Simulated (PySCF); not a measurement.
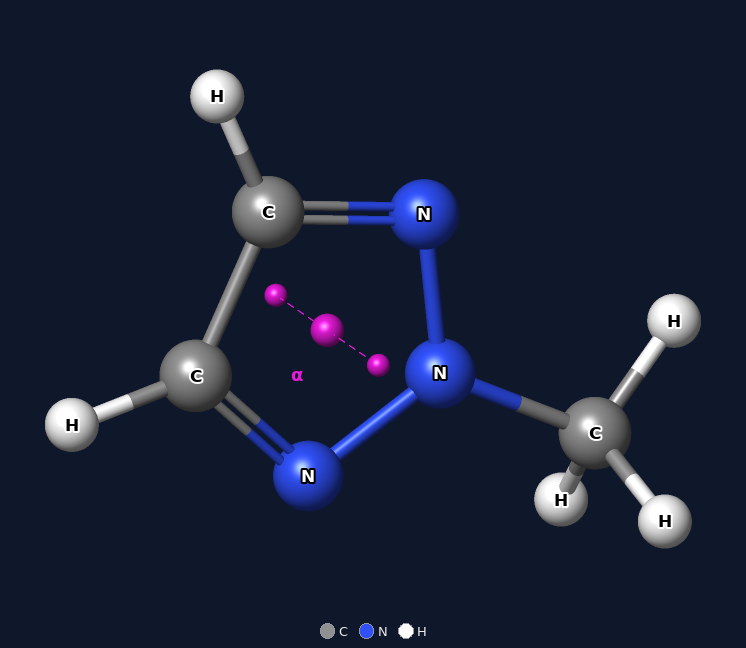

The small points mark where nucleus-independent chemical shifts (NICS) were computed: at the centre of each lettered ring and 1 Å above and below it. The geometry was computed by an optimisation with PBE0-D3(BJ)/def2-TZVP. No frequency run is at hand to confirm it as a minimum. Method: GIAO WP04/pcSseg-2 NMR shielding, non-relativistic, IEF-PCM chloroform (PySCF 2.14.0).

Give NICS(0), NICS(1) and the out-of-plane component NICS(1)zz for each ring (means of the two sides).

```csv
ring,members,NICS(0),NICS(1),NICS(1)zz
α,C2N3,−13.3,−11.9,−33.4
```

Values in ppm.

What do the values say about the ring currents?

Ring α: diatropic, as in an aromatic ring. NICS is one index among several.

Time and hardware: the WP04/pcSseg-2 NMR shielding run behind this (11 atoms in its input) took 54 s of wall time on one thread of Arm Neoverse N1, with a peak memory of 1.1 GiB. The host was shared, so the time is rough.
